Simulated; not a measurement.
# Ruthenium, beta-Sn type under RPBE: structure, energy and stiffness, part 2 of 2

What does RPBE give for ruthenium in the beta-Sn type structure? We relax it, solve it on a dense k-mesh, then scale the cell to 7 volumes from 88 to 112 % of the relaxed one and try a fit of the equation of state. Spin polarisation is left out. The k-meshes are 14×14×10 for the relaxation; 27×27×19 for the dense run; 19×19×13 for the volumes.

DFT, RPBE, plane waves (420 eV) with PAW, scalar-relativistic. The steps go on from the part before.

### Step 3. The energy on a finer k-mesh

The input, input.yaml:

```yaml
crystal:
  lattice:
    - [-3.0510789736, 2.6361540653, 1.3407205428]
    - [2.6361540653, -3.0510789736, 1.3407205428]
    - [2.2937712662, 2.2937712662, -2.1006562723]
  atoms:
    - { symbol: Ru, position: [0.9805386393, 0.0194613607, 0.0] }
    - { symbol: Ru, position: [0.7694613607, 0.2305386393, 0.5] }
hamiltonian:
  xc: rpbe
  pseudopotentials:
    kind: paw
    paw:
      Ru: "pseudopotentials/Ru.paw"
basis:
  ecutwfc: 420
  fft_grid_basis: typed
kpoints:
  mp_grid: { grid: [27, 27, 19], shift: [0, 0, 0] }
magnetization:
  spin_polarized: false
scf:
  occupations: { method: fermi_dirac, width: 0.1 }
output:
  write_density: true
  write_potential: true
  elf: true
  volumetric_format: npy
```

Output, cut to the lines that bear on the results:

```text
Warning: RAYON_NUM_THREADS=2 ignored (pool sized by the plan → 2); use --threads N
[...]
Pseudopotentials: kind: paw
Pseudopotential: Ru, paw, valence charge 16, recommended cutoff 420 eV (normal), <dir>
Functional definition: RPBE
[...]
Crystal: 2 atoms, lattice volume = 30.023 Å³
Basis set: ecut = 420 eV, 605 PW (Γ)
Bands: 20, of which v1, the nominal top of the filled ones, is band 16 counted from 1 (15 counted from 0)
Symmetry: 4 space group operations
Space group: C2/c (ITA 15), of the structure as read, at distance tolerance 3.1e-5 Å
k-points: 3598 of 13851
[...]
SCF iter   1: F=—  HF=-11771.365873 eV  |F-HF|=—  |Δ(HF+E_count)|=         —  Δρ=9.30e-3  dr2=1.13e-2  ethr=1.77e-3  ⟨swp⟩=4.9  Hψ=282219  notcnv=0
[...]
SCF iter   7: F=-11771.367370 eV  HF=-11771.367370 eV  |F-HF|=1.18e-8  |Δ(HF+E_count)|=   1.06e-7  Δρ=5.99e-6  dr2=1.71e-8  ethr=3.13e-10  ⟨swp⟩=4.0  Hψ=227785  notcnv=0
[...]
SCF converged after 7 iterations
Free energy (F): -11771.367370 eV
[...]
E sigma→0 (E₀):  -11771.339893 eV
Entropy (-TS):   -0.054953 eV (-27.477 meV/atom)
Fermi energy:    20.876291 eV
[...]
--- Band table (eV; the first three rows and the last of 3598) ---
  k-point 0: bands = ["-52.1398", "-51.8891", "-22.5388", "-21.9818", "-21.8690", "-21.5742", "-21.5579", "-21.5476", "13.5829", "14.9625", "15.8818", "17.8368", "18.1548", "19.3882", "19.8461", "20.7700", "21.0016", "22.0906", "22.9667", "24.5289"]
[...]
```

Run time: 69 s. Hardware: 2 threads of an Arm CPU, shared host; peak memory 1.7 GiB.

The maps below are laid out on this run's own conventional cell (a, b, c = 2.745, 8.043, 2.720 Å).

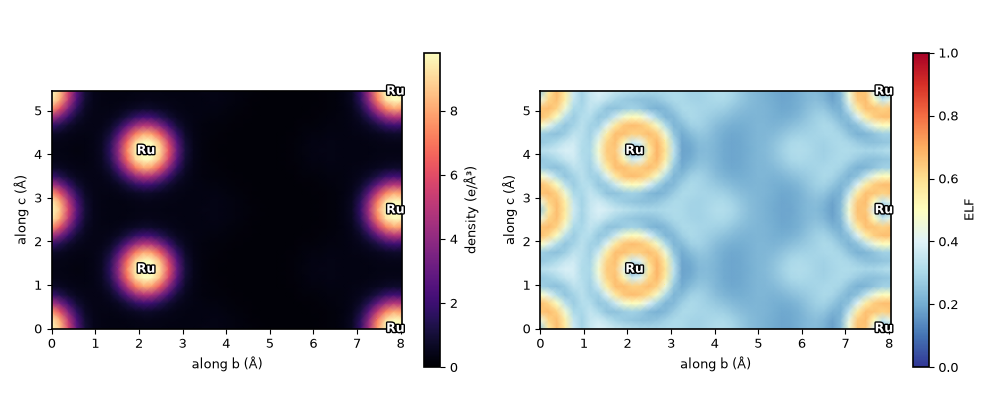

Density (left) and ELF (right) in a lattice plane of the grid's cell (edges 8.04 and 2.72 Å, at 0.000 of the third edge), which holds Ru. Only atoms in the plane are labelled. Both are smooth fields of the valence electrons: close to the nuclei they are not physical.

### Step 4. Equation of state: 88 %

The input, input.yaml:

```yaml
crystal:
  lattice:
    - [-2.9238000759, 2.5261841869, 1.2847910063]
    - [2.5261841869, -2.9238000759, 1.2847910063]
    - [2.1980842385, 2.1980842385, -2.0130252352]
  atoms:
    - { symbol: Ru, position: [0.9805386393, 0.0194613607, 0.0] }
    - { symbol: Ru, position: [0.7694613607, 0.2305386393, 0.5] }
hamiltonian:
  xc: rpbe
  pseudopotentials:
    kind: paw
    paw:
      Ru: "pseudopotentials/Ru.paw"
basis:
  ecutwfc: 420
  fft_grid_basis: typed
kpoints:
  mp_grid: { grid: [19, 19, 13], shift: [0, 0, 0] }
magnetization:
  spin_polarized: false
scf:
  occupations: { method: fermi_dirac, width: 0.1 }
  lower_state_search: "off"
output:
  stress: true
```

Output, cut to the lines that bear on the results:

```text
Warning: RAYON_NUM_THREADS=2 ignored (pool sized by the plan → 2); use --threads N
[...]
Pseudopotentials: kind: paw
Pseudopotential: Ru, paw, valence charge 16, recommended cutoff 420 eV (normal), <dir>
Functional definition: RPBE
[...]
Crystal: 2 atoms, lattice volume = 26.420 Å³
Basis set: ecut = 420 eV, 517 PW (Γ)
Bands: 20, of which v1, the nominal top of the filled ones, is band 16 counted from 1 (15 counted from 0)
Symmetry: 4 space group operations
Space group: C2/c (ITA 15), of the structure as read, at distance tolerance 3.0e-5 Å
k-points: 1240 of 4693
[...]
SCF iter   1: F=—  HF=-11770.920448 eV  |F-HF|=—  |Δ(HF+E_count)|=         —  Δρ=1.08e-2  dr2=1.17e-2  ethr=1.77e-3  ⟨swp⟩=5.0  Hψ=100006  notcnv=0
[...]
SCF iter   7: F=-11770.920300 eV  HF=-11770.920300 eV  |F-HF|=1.56e-8  |Δ(HF+E_count)|=   1.39e-7  Δρ=9.11e-6  dr2=2.17e-8  ethr=3.13e-10  ⟨swp⟩=3.1  Hψ=104205  notcnv=0
[...]
SCF converged after 7 iterations
Free energy (F): -11770.920300 eV
[...]
E sigma→0 (E₀):  -11770.898171 eV
Entropy (-TS):   -0.044257 eV (-22.128 meV/atom)
Fermi energy:    24.435071 eV
[...]
--- Stress (GPa, compression-positive) ---
       47.403204      -0.071536       1.177264
       -0.071536      47.403204       1.177264
        1.177264       1.177264      40.277263
  P = ⅓ Tr σ = 45.0279 GPa (450.279 kbar)
```

It took 21 s on 2 threads of an Arm CPU, shared host; peak memory 0.73 GiB.

### Step 5. Equation of state: 92 %

input.yaml: that of step 4 with these lines changed.

```diff
@@ -2,5 +2,5 @@
   lattice:
-    - [-2.9238000759, 2.5261841869, 1.2847910063]
-    - [2.5261841869, -2.9238000759, 1.2847910063]
-    - [2.1980842385, 2.1980842385, -2.0130252352]
+    - [-2.9674453176, 2.5638939881, 1.303969819]
+    - [2.5638939881, -2.9674453176, 1.303969819]
+    - [2.2308963034, 2.2308963034, -2.0430748182]
   atoms:
@@ -26 +26,5 @@
   stress: true
+  write_density: true
+  write_potential: true
+  elf: true
+  volumetric_format: npy
```

Output, cut to the lines that bear on the results:

```text
Warning: RAYON_NUM_THREADS=2 ignored (pool sized by the plan → 2); use --threads N
[...]
Pseudopotentials: kind: paw
Pseudopotential: Ru, paw, valence charge 16, recommended cutoff 420 eV (normal), <dir>
Functional definition: RPBE
[...]
Crystal: 2 atoms, lattice volume = 27.621 Å³
Basis set: ecut = 420 eV, 541 PW (Γ)
Bands: 20, of which v1, the nominal top of the filled ones, is band 16 counted from 1 (15 counted from 0)
Symmetry: 4 space group operations
Space group: C2/c (ITA 15), of the structure as read, at distance tolerance 3.0e-5 Å
k-points: 1240 of 4693
[...]
SCF iter   1: F=—  HF=-11771.184422 eV  |F-HF|=—  |Δ(HF+E_count)|=         —  Δρ=1.01e-2  dr2=1.10e-2  ethr=1.77e-3  ⟨swp⟩=5.0  Hψ=98818  notcnv=0
[...]
SCF iter   7: F=-11771.185324 eV  HF=-11771.185324 eV  |F-HF|=1.22e-8  |Δ(HF+E_count)|=   1.04e-7  Δρ=7.51e-6  dr2=1.77e-8  ethr=3.13e-10  ⟨swp⟩=9.6  Hψ=179003  notcnv=0
[...]
SCF converged after 7 iterations
Free energy (F): -11771.185324 eV
[...]
E sigma→0 (E₀):  -11771.161628 eV
Entropy (-TS):   -0.047391 eV (-23.696 meV/atom)
Fermi energy:    23.146881 eV
[...]
--- Stress (GPa, compression-positive) ---
       27.843279      -0.041595       0.718904
       -0.041595      27.843279       0.718904
        0.718904       0.718904      23.537641
  P = ⅓ Tr σ = 26.4081 GPa (264.081 kbar)
--- Band table (eV; the first three rows and the last of 1240) ---
  k-point 0: bands = ["-50.0481", "-49.6974", "-20.5753", "-19.8478", "-19.7132", "-19.3345", "-19.2998", "-19.2864", "15.3914", "16.5023", "17.5197", "19.7090", "20.0828", "21.4863", "22.0076", "23.0431", "23.2756", "24.5455", "25.5395", "27.0647"]
[...]
```

It took 28 s on 2 threads of an Arm CPU, shared host; peak memory 0.75 GiB.

### Step 6. Equation of state: 96 %

input.yaml: that of step 5 with these lines changed.

```diff
@@ -2,5 +2,5 @@
   lattice:
-    - [-2.9674453176, 2.5638939881, 1.303969819]
-    - [2.5638939881, -2.9674453176, 1.303969819]
-    - [2.2308963034, 2.2308963034, -2.0430748182]
+    - [-3.0098431217, 2.6005259942, 1.3226004764]
+    - [2.6005259942, -3.0098431217, 1.3226004764]
+    - [2.262770557, 2.262770557, -2.0722655451]
   atoms:
```

Output, cut to the lines that bear on the results:

```text
Warning: RAYON_NUM_THREADS=2 ignored (pool sized by the plan → 2); use --threads N
[...]
Pseudopotentials: kind: paw
Pseudopotential: Ru, paw, valence charge 16, recommended cutoff 420 eV (normal), <dir>
Functional definition: RPBE
[...]
Crystal: 2 atoms, lattice volume = 28.822 Å³
Basis set: ecut = 420 eV, 561 PW (Γ)
Bands: 20, of which v1, the nominal top of the filled ones, is band 16 counted from 1 (15 counted from 0)
Symmetry: 4 space group operations
Space group: C2/c (ITA 15), of the structure as read, at distance tolerance 3.1e-5 Å
k-points: 1240 of 4693
[...]
SCF iter   1: F=—  HF=-11771.324461 eV  |F-HF|=—  |Δ(HF+E_count)|=         —  Δρ=9.69e-3  dr2=1.11e-2  ethr=1.77e-3  ⟨swp⟩=4.9  Hψ=97846  notcnv=0
[...]
SCF iter   7: F=-11771.325846 eV  HF=-11771.325846 eV  |F-HF|=1.27e-8  |Δ(HF+E_count)|=   1.02e-7  Δρ=6.59e-6  dr2=1.82e-8  ethr=3.13e-10  ⟨swp⟩=9.3  Hψ=176128  notcnv=0
[...]
SCF converged after 7 iterations
Free energy (F): -11771.325846 eV
[...]
E sigma→0 (E₀):  -11771.300486 eV
Entropy (-TS):   -0.050722 eV (-25.361 meV/atom)
Fermi energy:    21.964191 eV
[...]
--- Stress (GPa, compression-positive) ---
       12.341428      -0.020455       0.351646
       -0.020455      12.341428       0.351646
        0.351646       0.351646      10.293331
  P = ⅓ Tr σ = 11.6587 GPa (116.587 kbar)
--- Band table (eV; the first three rows and the last of 1240) ---
  k-point 0: bands = ["-51.1343", "-50.8385", "-21.5929", "-20.9575", "-20.8345", "-20.5010", "-20.4764", "-20.4646", "14.4448", "15.7030", "16.6694", "18.7367", "19.0809", "20.3948", "20.8825", "21.8604", "22.0929", "23.2673", "24.1994", "25.7405"]
[...]
```

It took 27 s on 2 threads of an Arm CPU, shared host; peak memory 0.76 GiB.

### Step 7. Equation of state: 100 %

input.yaml: that of step 6 with these lines changed.

```diff
@@ -2,5 +2,5 @@
   lattice:
-    - [-3.0098431217, 2.6005259942, 1.3226004764]
-    - [2.6005259942, -3.0098431217, 1.3226004764]
-    - [2.262770557, 2.262770557, -2.0722655451]
+    - [-3.0510789736, 2.6361540653, 1.3407205428]
+    - [2.6361540653, -3.0510789736, 1.3407205428]
+    - [2.2937712662, 2.2937712662, -2.1006562723]
   atoms:
@@ -26,5 +26 @@
   stress: true
-  write_density: true
-  write_potential: true
-  elf: true
-  volumetric_format: npy
```

Output, cut to the lines that bear on the results:

```text
Warning: RAYON_NUM_THREADS=2 ignored (pool sized by the plan → 2); use --threads N
[...]
Pseudopotentials: kind: paw
Pseudopotential: Ru, paw, valence charge 16, recommended cutoff 420 eV (normal), <dir>
Functional definition: RPBE
[...]
Crystal: 2 atoms, lattice volume = 30.023 Å³
Basis set: ecut = 420 eV, 605 PW (Γ)
Bands: 20, of which v1, the nominal top of the filled ones, is band 16 counted from 1 (15 counted from 0)
Symmetry: 4 space group operations
Space group: C2/c (ITA 15), of the structure as read, at distance tolerance 3.1e-5 Å
k-points: 1240 of 4693
[...]
SCF iter   1: F=—  HF=-11771.366295 eV  |F-HF|=—  |Δ(HF+E_count)|=         —  Δρ=9.33e-3  dr2=1.14e-2  ethr=1.77e-3  ⟨swp⟩=4.9  Hψ=97365  notcnv=0
[...]
SCF iter   7: F=-11771.367771 eV  HF=-11771.367771 eV  |F-HF|=1.25e-8  |Δ(HF+E_count)|=   1.15e-7  Δρ=6.10e-6  dr2=1.80e-8  ethr=3.13e-10  ⟨swp⟩=4.8  Hψ=85588  notcnv=0
[...]
SCF converged after 7 iterations
Free energy (F): -11771.367771 eV
[...]
E sigma→0 (E₀):  -11771.340644 eV
Entropy (-TS):   -0.054255 eV (-27.128 meV/atom)
Fermi energy:    20.874799 eV
[...]
--- Stress (GPa, compression-positive) ---
        0.063465      -0.004364       0.058138
       -0.004364       0.063465       0.058138
        0.058138       0.058138      -0.179841
  P = ⅓ Tr σ = -0.0176 GPa (-0.176 kbar)
```

Run time: 20 s. Hardware: 2 threads of an Arm CPU, shared host; peak memory 0.79 GiB.

### Step 8. Equation of state: 104 %

input.yaml: that of step 7 with these lines changed.

```diff
@@ -2,5 +2,5 @@
   lattice:
-    - [-3.0510789736, 2.6361540653, 1.3407205428]
-    - [2.6361540653, -3.0510789736, 1.3407205428]
-    - [2.2937712662, 2.2937712662, -2.1006562723]
+    - [-3.0912293539, 2.6708442811, 1.3583636259]
+    - [2.6708442811, -3.0912293539, 1.3583636259]
+    - [2.3239559286, 2.3239559286, -2.1282996565]
   atoms:
```

Output, cut to the lines that bear on the results:

```text
Warning: RAYON_NUM_THREADS=2 ignored (pool sized by the plan → 2); use --threads N
[...]
Pseudopotentials: kind: paw
Pseudopotential: Ru, paw, valence charge 16, recommended cutoff 420 eV (normal), <dir>
Functional definition: RPBE
[...]
Crystal: 2 atoms, lattice volume = 31.224 Å³
Basis set: ecut = 420 eV, 621 PW (Γ)
Bands: 20, of which v1, the nominal top of the filled ones, is band 16 counted from 1 (15 counted from 0)
Symmetry: 4 space group operations
Space group: C2/c (ITA 15), of the structure as read, at distance tolerance 3.1e-5 Å
k-points: 1240 of 4693
[...]
SCF iter   1: F=—  HF=-11771.330213 eV  |F-HF|=—  |Δ(HF+E_count)|=         —  Δρ=8.97e-3  dr2=1.14e-2  ethr=1.77e-3  ⟨swp⟩=4.9  Hψ=96753  notcnv=0
[...]
SCF iter   7: F=-11771.331707 eV  HF=-11771.331707 eV  |F-HF|=1.25e-8  |Δ(HF+E_count)|=   1.34e-7  Δρ=5.99e-6  dr2=1.83e-8  ethr=3.13e-10  ⟨swp⟩=4.9  Hψ=88227  notcnv=0
[...]
SCF converged after 7 iterations
Free energy (F): -11771.331707 eV
[...]
E sigma→0 (E₀):  -11771.302706 eV
Entropy (-TS):   -0.058001 eV (-29.001 meV/atom)
Fermi energy:    19.868322 eV
[...]
--- Stress (GPa, compression-positive) ---
       -9.640183       0.009152      -0.175777
        0.009152      -9.640183      -0.175777
       -0.175777      -0.175777      -8.444743
  P = ⅓ Tr σ = -9.2417 GPa (-92.417 kbar)
```

Run time: 20 s. Hardware: 2 threads of an Arm CPU, shared host; peak memory 0.8 GiB.

### Step 9. Equation of state: 108 %

input.yaml: that of step 8 with these lines changed.

```diff
@@ -2,5 +2,5 @@
   lattice:
-    - [-3.0912293539, 2.6708442811, 1.3583636259]
-    - [2.6708442811, -3.0912293539, 1.3583636259]
-    - [2.3239559286, 2.3239559286, -2.1282996565]
+    - [-3.1303629937, 2.704656026, 1.3755599277]
+    - [2.704656026, -3.1303629937, 1.3755599277]
+    - [2.3533762155, 2.3533762155, -2.1552430188]
   atoms:
@@ -26 +26,5 @@
   stress: true
+  write_density: true
+  write_potential: true
+  elf: true
+  volumetric_format: npy
```

Output, cut to the lines that bear on the results:

```text
Warning: RAYON_NUM_THREADS=2 ignored (pool sized by the plan → 2); use --threads N
[...]
Pseudopotentials: kind: paw
Pseudopotential: Ru, paw, valence charge 16, recommended cutoff 420 eV (normal), <dir>
Functional definition: RPBE
[...]
Crystal: 2 atoms, lattice volume = 32.425 Å³
Basis set: ecut = 420 eV, 645 PW (Γ)
Bands: 20, of which v1, the nominal top of the filled ones, is band 16 counted from 1 (15 counted from 0)
Symmetry: 4 space group operations
Space group: C2/c (ITA 15), of the structure as read, at distance tolerance 3.2e-5 Å
k-points: 1240 of 4693
[...]
SCF iter   1: F=—  HF=-11771.232669 eV  |F-HF|=—  |Δ(HF+E_count)|=         —  Δρ=8.57e-3  dr2=1.11e-2  ethr=1.77e-3  ⟨swp⟩=4.8  Hψ=96226  notcnv=0
[...]
SCF iter   6: F=-11771.234135 eV  HF=-11771.234135 eV  |F-HF|=6.57e-9  |Δ(HF+E_count)|=   1.94e-7  Δρ=1.35e-5  dr2=4.05e-8  ethr=3.13e-10  ⟨swp⟩=8.9  Hψ=175663  notcnv=0
[...]
SCF converged after 6 iterations
Free energy (F): -11771.234135 eV
[...]
E sigma→0 (E₀):  -11771.203150 eV
Entropy (-TS):   -0.061969 eV (-30.984 meV/atom)
Fermi energy:    18.935803 eV
[...]
--- Stress (GPa, compression-positive) ---
      -17.280920       0.021429      -0.361353
        0.021429     -17.280920      -0.361353
       -0.361353      -0.361353     -14.942304
  P = ⅓ Tr σ = -16.5014 GPa (-165.014 kbar)
--- Band table (eV; the first three rows and the last of 1240) ---
  k-point 0: bands = ["-53.9377", "-53.7553", "-24.2401", "-23.8070", "-23.7104", "-23.4780", "-23.4747", "-23.4677", "12.0724", "13.6347", "14.4711", "16.2268", "16.4997", "17.5950", "18.0019", "18.8286", "19.0559", "20.0000", "20.7779", "22.3916"]
[...]
```

Wall time 28 s (2 threads of an Arm CPU, shared host); peak memory 0.81 GiB.

### Step 10. Equation of state: 112 %

input.yaml: that of step 9 with these lines changed.

```diff
@@ -2,5 +2,5 @@
   lattice:
-    - [-3.1303629937, 2.704656026, 1.3755599277]
-    - [2.704656026, -3.1303629937, 1.3755599277]
-    - [2.3533762155, 2.3533762155, -2.1552430188]
+    - [-3.1685419149, 2.7376428871, 1.3923367022]
+    - [2.7376428871, -3.1685419149, 1.3923367022]
+    - [2.3820787542, 2.3820787542, -2.1815290608]
   atoms:
@@ -26,5 +26 @@
   stress: true
-  write_density: true
-  write_potential: true
-  elf: true
-  volumetric_format: npy
```

Output, cut to the lines that bear on the results:

```text
Warning: RAYON_NUM_THREADS=2 ignored (pool sized by the plan → 2); use --threads N
[...]
Pseudopotentials: kind: paw
Pseudopotential: Ru, paw, valence charge 16, recommended cutoff 420 eV (normal), <dir>
Functional definition: RPBE
[...]
Crystal: 2 atoms, lattice volume = 33.626 Å³
Basis set: ecut = 420 eV, 661 PW (Γ)
Bands: 20, of which v1, the nominal top of the filled ones, is band 16 counted from 1 (15 counted from 0)
Symmetry: 4 space group operations
Space group: C2/c (ITA 15), of the structure as read, at distance tolerance 3.2e-5 Å
k-points: 1240 of 4693
[...]
SCF iter   1: F=—  HF=-11771.086895 eV  |F-HF|=—  |Δ(HF+E_count)|=         —  Δρ=8.14e-3  dr2=1.08e-2  ethr=1.77e-3  ⟨swp⟩=4.8  Hψ=95870  notcnv=0
[...]
SCF iter   6: F=-11771.088279 eV  HF=-11771.088279 eV  |F-HF|=9.36e-9  |Δ(HF+E_count)|=   2.20e-7  Δρ=1.34e-5  dr2=4.19e-8  ethr=3.13e-10  ⟨swp⟩=4.4  Hψ=92120  notcnv=0
[...]
SCF converged after 6 iterations
Free energy (F): -11771.088279 eV
[...]
E sigma→0 (E₀):  -11771.055196 eV
Entropy (-TS):   -0.066165 eV (-33.083 meV/atom)
Fermi energy:    18.069661 eV
[...]
--- Stress (GPa, compression-positive) ---
      -23.262013       0.033182      -0.507636
        0.033182     -23.262013      -0.507636
       -0.507636      -0.507636     -20.021077
  P = ⅓ Tr σ = -22.1817 GPa (-221.817 kbar)
```

Wall time 20 s (2 threads of an Arm CPU, shared host); peak memory 0.83 GiB.

### Step 11. The equation of state

All volumes keep the relaxed shape and fractional coordinates.

```csv
V (Å³/atom),E − E₀ (meV/atom),P from the stress (GPa),P from the fit (GPa)
13.210,221.2,45.03,44.92
13.811,89.5,26.41,26.18
14.411,20.0,11.66,11.41
15.011,0.0,-0.02,-0.25
15.612,18.9,-9.24,-9.48
16.212,68.7,-16.50,-16.77
16.813,142.7,-22.18,-22.53
```

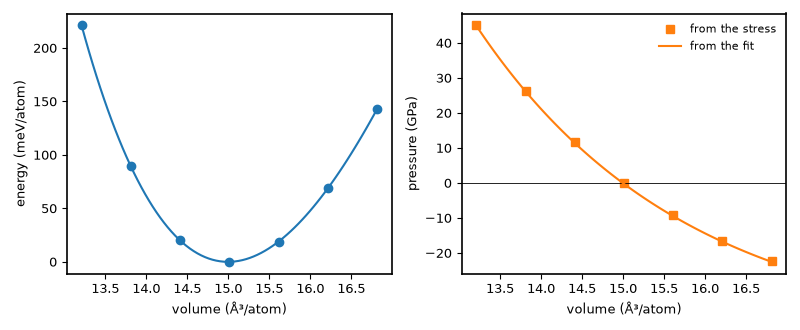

Energy and pressure against volume; the lines are the Birch-Murnaghan fit.

A third-order Birch-Murnaghan fit gives V₀ = 14.997 Å³/atom, B₀ = 260 GPa and B₀′ = 4.9; it misses no point by more than 0.06 meV/atom.

The fit is made to E(σ → 0), while the stress belongs to the free energy F; that is one source of the offset between the two pressures.

### Step 12. What came out

This closing draws on all 2 parts.

```
                      quantity                                  value
space group (spins left aside)                          Cmcm (No. 63)
             conventional cell  a = 2.745 Å, b = 8.043 Å, c = 2.720 Å
                        volume                         15.011 Å³/atom
             shortest distance                                2.572 Å
               gap on the mesh           none (levels filled in part)
               relative to hcp                          +311 meV/atom
                   V₀, B₀, B₀′           14.997 Å³/atom, 260 GPa, 4.9
```

**Reading.** The relaxation enlarged the cell by 5.5 % in volume. What began as beta-Sn type has relaxed into Cmcm. What follows belongs to that structure, not to the type named at the start. The mesh has less symmetry than the lattice, which may have let the distortion in. Against the reference form of ruthenium (hcp, computed apart with the same settings) it stands 311 meV/atom higher. No gap shows: it is a metal or semimetal at this level. The fitted modulus is 260 GPa; letting shape and positions relax at each volume could only lower it.
